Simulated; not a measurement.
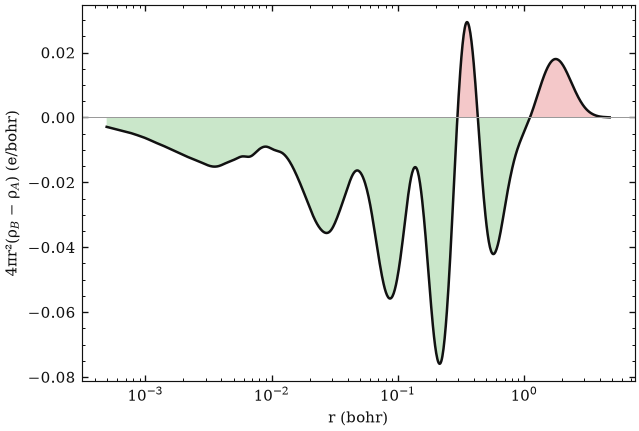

No³⁺ (Z = 102, 99 electrons) in [Rn] 5f13 (high spin) was computed by two methods: Slater X-alpha with alpha = 0.798; Slater X-alpha with alpha = 0.808. Both runs are scalar-relativistic, spin-polarised and spherical. Computed with the in-house radial solver.

The plot shows the radial density of run B less that of run A; on the logarithmic r axis, areas aren't charges.

A is Slater X-alpha with alpha = 0.808 and B is Slater X-alpha with alpha = 0.798.

> Where does the charge move between the methods?

B holds 0.025 electrons more than A where the difference is positive (most at r = 0.35 bohr) and as many fewer where it is negative (most at r = 0.21 bohr), out of 99 electrons.

Cost: two timed runs behind this needed 0.26 s of wall time each, on one thread (processor not recorded).
